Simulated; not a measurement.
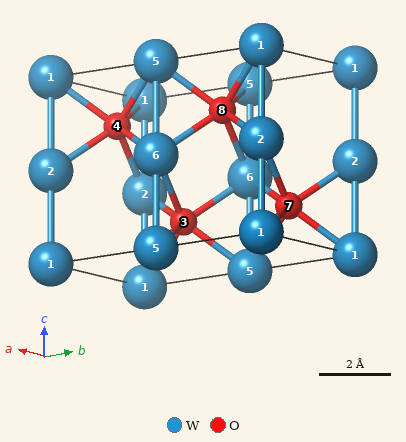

**Figure 1.** The structure as given in the input (ball-and-stick view of the cell of the calculation, seen at an oblique angle; atoms are numbered from 1 in the order of the input). An atom can appear more than once, as a periodic image.

Run report: WO, single-point calculation (part 1 of 3)

System: WO (P6₃/mmc, 8 atoms in the cell).
Method: DFT r2SCAN+U, scalar-relativistic, plane waves, PAW, Ueff = 6.2 eV on W d, spin-polarised.

The structure was built on a prototype by a generator; it need not be a known phase. It belongs to a series of runs on one base structure; here: antiferromagnetic, doubled cell, propagation vector (0, 1/2, 0). Figures and captions count atoms from 1; the log counts them from 0 in places.

**What the program printed**
```
W: projections on atomic orbitals take those of the free atom [Kr 4d10 4f14] 5s2 5p6 5d4 6s2, of charge +0.00 (hamiltonian.pseudopotentials.projection_atoms); the dataset's partial waves leave at most 6.5e-5 of an orbital's norm unspanned inside its sphere
O: projections on atomic orbitals take those of the free atom [He] 2s2 2p4, of charge +0.00 (hamiltonian.pseudopotentials.projection_atoms); the dataset's partial waves leave at most 1.9e-8 of an orbital's norm unspanned inside its sphere
Engine: dft, x86_64-unknown-linux-gnu
Pseudopotentials: kind: paw
Pseudopotential: W, paw, valence charge 14, recommended cutoff 500 eV (meta_gga), W.paw
Pseudopotential: O, paw, valence charge 6, recommended cutoff 500 eV (meta_gga), O.paw
Functional definition: r2SCAN
  parameter k0 = 0.174
  parameter k1 = 0.065
  parameter a1 = 4.9479
  exchange = r2scan_x(k0 = k0, k1 = k1, a1 = a1)
  correlation = r2scan_c
Crystal: 8 atoms, lattice volume = 106.398 Å³
Basis set: ecut = 500 eV, 2661 PW (Γ), exchange–correlation on 100×200×180 points (64 copies of the dense FFT grid, shifted against one another)
Bands: 51, of which v1, the nominal top of the filled ones, is band 40 counted from 1 (39 counted from 0)
Symmetry: 8 space group operations
Space group: Pmma (ITA 51), of the structure as read, at distance tolerance 4.7e-5 Å
Magnetic group: BNS 51.301 (UNI 399), of the structure as read, at distance tolerance 4.7e-5 Å
k-points: 125 of 576
Non-local potential: W, projectors of the file, l = 0: 3, l = 1: 2, l = 2: 2, l = 3: 1
Non-local potential: O, projectors of the file, l = 0: 2, l = 1: 2, l = 2: 1
PAW form: soft (Blöchl's): semilocal exchange-correlation on the pseudo side does not see the compensation charge
PAW frozen core: W, regenerated for the run's functional (the file was generated under x = pbe(κ = 0.804, μ = 0.2195149727645171), c = pbe(β = 0.06672455060314922))
PAW frozen core: O, regenerated for the run's functional (the file was generated under x = pbe(κ = 0.804, μ = 0.2195149727645171), c = pbe(β = 0.06672455060314922))
PAW one-centre angular grid: W, 590 points (default); XC on 160 Gauss nodes
PAW one-centre angular grid: O, 302 points (default); XC on 160 Gauss nodes
Initial density: superposition of atomic densities (chi_scale 0.1, normalization cell, long waves kept (reshape's long-wave potential 0.00 eV rms))
Starting moments: Σ|m| = 4 μB on 4 of 8 sites
Starting magnetic order: antiferromagnet; a translation exchanges its spin sublattices: spin-degenerate at every k-point
Initial wavefunctions: pseudopotential atomic-orbital guess
Functional: x = r2scan, c = r2scan; τ floored in thin density (d = 2e-4 eV/Å³)
iter 1 solved again at ethr=1.11e-3 eV; its pass at ethr=3.10e-3 eV (dr2=8.88e-1 eV) is discarded
```

The r2SCAN+U single point behind this (8 atoms in its input) took 4.2 min on one thread of Intel Xeon 6975P-C (Granite Rapids), with a peak memory of 2.2 GiB. Command: `dft run input.yaml --threads 1 --pin off --max-ram 2560MiB --backend cpu --events-out ev --progress --plain --runs-dir out`. The host was shared, so the time is rough. The program was a development build.
